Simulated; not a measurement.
A series of calculations on BHF3

## 1. Relaxation

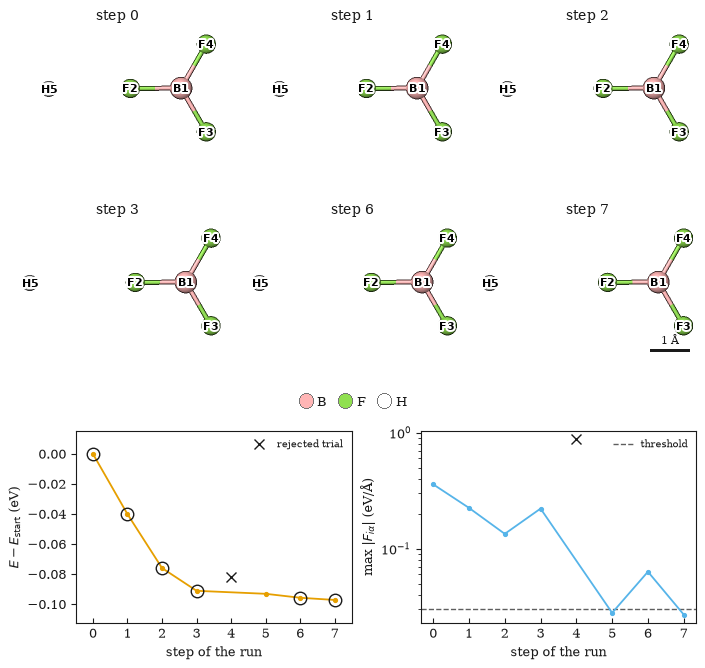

Frames of a relaxation of BHF3 (multiplicity 2), marked on the history of the run. Style: ball-and-stick. Shown face on.

The run was meant to prepare an end point of a later path (reaction) calculation, from a guessed geometry; whether the relaxed structure still is that end point isn't judged here.

The calculation used UKS PBE/def2-SVP. Settings: collinear spin; force threshold 0.03 eV/Å; at most 50 steps.

Q: What happens along the run?

A: The atom that moves furthest after the best rigid fit is H5 (0.76 Å). Largest moves by element: H 0.76 Å, F 0.19 Å, B 0.19 Å. After 6 accepted moves (7 points after the start) the energy has fallen by 0.097 eV. The largest force component goes from 0.36 to 0.027 eV/Å. The line search rejected the trial step at point 4 of the run, counted from 0. The forces were under the threshold at step 5 (counted from 0), but the run went on from there. The run took 33 s on 1 thread of Intel(R) Xeon(R) Processor @ 2.50GHz (Skylake/Cascade Lake) (shared host), peak memory 0.13 GiB. From step 0 to 1: H5 moves most (0.11 Å), energy −0.040 eV. From step 1 to 2: H5 moves most (0.19 Å), energy −0.036 eV. From step 2 to 3: H5 moves most (0.20 Å), energy −0.015 eV. From step 3 to 6: H5 moves most (0.13 Å), energy −0.005 eV. From step 6 to 7: H5 moves most (0.13 Å), energy −0.001 eV.

```csv
step,"E − E(0), eV","largest force component, eV/Å",note
0,0.0000,0.3592,
1,-0.0401,0.2251,
2,-0.0759,0.1344,
3,-0.0911,0.2218,
4,-0.0819,0.8777,rejected
5,-0.0930,0.0280,
6,-0.0957,0.0634,
7,-0.0971,0.0271,
```

## 2. Relaxation

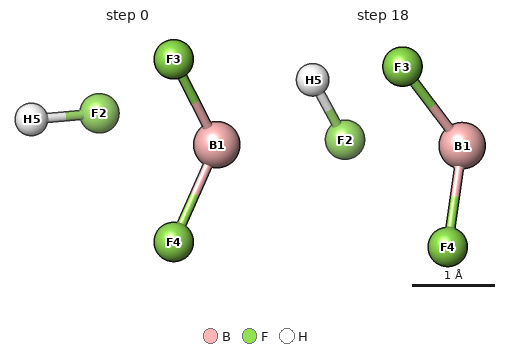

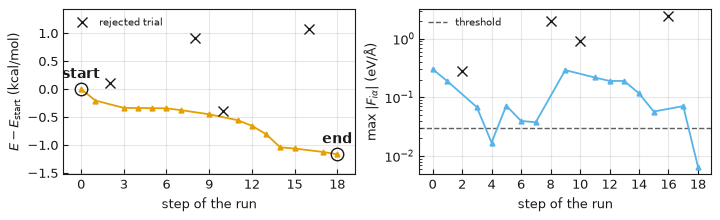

First and last geometry of a relaxation of BHF₃ (multiplicity 2), with the history of the run. The picture is a ball-and-stick view, seen from a free direction.

The run was meant to prepare an end point of a later path (reaction) calculation, from a guessed geometry; whether the relaxed structure still is that end point isn't judged here.

Method: UKS PBE/def2-SVP. Set-up: collinear spin; force threshold 0.03 eV/Å; at most 50 steps.

What do the curves and the structures tell?

It converged. The largest move after the best rigid fit is that of H5, 0.60 Å. Largest moves by element: H 0.60 Å, F 0.39 Å, B 0.19 Å. Among the contacts that change: B1–F3 1.322 → 1.341 Å, F2–H5 0.931 → 0.940 Å. Over 14 accepted moves (18 points after the start) the energy falls by 1.16 kcal/mol. Largest force component: 0.3 eV/Å at the start, 0.0066 eV/Å at the end. The line search rejected the trial steps at points 2, 8, 10, 16 of the run, counted from 0. The forces were under the threshold at step 4 (counted from 0), but the run went on from there. Cost: 70 s on 1 thread of Intel(R) Xeon(R) Processor @ 2.50GHz (Skylake/Cascade Lake), with other jobs on the host, peak memory 0.13 GiB.

Limits of the set-up: the start holds two separate molecules, 2.5 Å apart at their closest, whose relative position is a soft coordinate and is computed without a dispersion correction.

## 3. Path

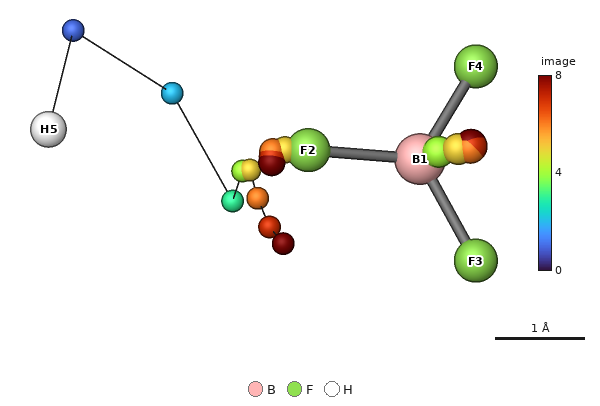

A search for the minimum-energy path of BHF$_{3}$ (multiplicity 2), made up at the start of BF₃ and H by the nudged elastic band. Images are numbered from 0 (start) to 8 (end). The start is drawn whole; smaller spheres mark the moving atoms (B, F, H) in the later images, joined by lines and coloured by the number of the image. Style: ball-and-stick. Shown at a tilt.

Computed with UKS PBE/def2-SVP.

Input
```yaml
crystal:
  periodic: [false, false, false]
  atoms:
    - { symbol: B, position_ang: [0.0, 0.0, -0.273209] }
    - { symbol: F, position_ang: [0.0, 0.0, 1.050851] }
    - { symbol: F, position_ang: [1.145907, 0.0, -0.934758] }
    - { symbol: F, position_ang: [-1.145906, 0.0, -0.934758] }
    - { symbol: H, position_ang: [0.0, 0.0, 4.131873] }
magnetization:
  spin_polarized: true
  initial_magnetization: 1
basis:
  gaussian: { orbitals: def2-SVP }
hamiltonian:
  xc: pbe
neb:
  order_check: false
  images: 7
  f_tol: 0.03
  max_iterations: 60
  final_atoms:
    - { symbol: B, position_ang: [0.0020188, 0.41007401, -0.2497043] }
    - { symbol: F, position_ang: [-0.48745926, 0.2300316, 1.96259289] }
    - { symbol: F, position_ang: [1.13808351, -0.24820645, 0.02131399] }
    - { symbol: F, position_ang: [-1.02118675, -0.24820666, -0.7647113] }
    - { symbol: H, position_ang: [0.3685447, -0.1436925, 2.07050772] }
  initial_path:
    images:
      - { positions_ang: [[0.0, 0.0, -0.273209], [0.0, 0.0, 1.050851], [1.145907, 0.0, -0.934758], [-1.145906, 0.0, -0.934758], [0.0, 0.0, 4.131873]] }
      - { positions_ang: [[6.0e-08, 0.0, -0.2049068], [3.0e-08, 0.0, 1.1806382], [1.14520533, 0.0, -0.86606853], [-1.14520442, 0.0, -0.86606857], [0.0, 0.0, 3.7964047]] }
      - { positions_ang: [[1.3e-07, 0.0, -0.1366046], [6.0e-08, 0.0, 1.3104254], [1.14450365, 0.0, -0.79737905], [-1.14450285, 0.0, -0.79737915], [1.0e-08, 0.0, 3.4609364]] }
      - { positions_ang: [[1.9e-07, 0.0, -0.0683024], [9.0e-08, 0.0, 1.4402126], [1.14380198, 0.0, -0.72868958], [-1.14380127, 0.0, -0.72868972], [1.0e-08, 0.0, 3.1254681]] }
      - { positions_ang: [[2.5e-07, 0.0, -2.0e-07], [1.2e-07, 0.0, 1.5699998], [1.14310031, 0.0, -0.6600001], [-1.14309969, 0.0, -0.6600003], [2.0e-08, 0.0, 2.7899998]] }
      - { positions_ang: [[0.00050489, 0.1025185, -0.06242623], [-0.12186472, 0.0575079, 1.66814807], [1.14184611, -0.06205161, -0.48967158], [-1.11262146, -0.06205167, -0.68617805], [0.09213619, -0.03592312, 2.61012678]] }
      - { positions_ang: [[0.00100953, 0.205037, -0.12485225], [-0.24372957, 0.1150158, 1.76629635], [1.14059191, -0.12410322, -0.31934306], [-1.08214322, -0.12410333, -0.7123558], [0.18427236, -0.07184625, 2.43025376]] }
      - { positions_ang: [[0.00151416, 0.3075555, -0.18727828], [-0.36559441, 0.1725237, 1.86444462], [1.13933771, -0.18615483, -0.14901453], [-1.05166499, -0.186155, -0.73853355], [0.27640853, -0.10776937, 2.25038074]] }
      - { positions_ang: [[0.0020188, 0.41007401, -0.2497043], [-0.48745926, 0.2300316, 1.96259289], [1.13808351, -0.24820645, 0.02131399], [-1.02118675, -0.24820666, -0.7647113], [0.3685447, -0.1436925, 2.07050772]] }
```

Launched with:
```bash
dft run input.yaml --threads 1 --pin off --max-ram 2048MiB --backend cpu --events-out ev --progress --plain --runs-dir out
```

### Describe the path and its energy.

Breaking: B1–F2 (1.32 → 1.57 at the top → 2.27 Å). Forming: F2–H5 (3.08 → 1.10 at the top → 0.94 Å). The highest point, image 4, lies 185.3 kJ/mol above the start and 43.2 kJ/mol above the end; the end is at +142.1 kJ/mol relative to the start. The band is converged.

Limits of the set-up: the start holds two separate molecules, 3.1 Å apart at their closest, whose relative position is a soft coordinate and is computed without a dispersion correction.

The run took 8.9 min on 1 thread of Intel(R) Xeon(R) Processor @ 2.50GHz (Skylake/Cascade Lake), on a shared host, peak memory 0.13 GiB.
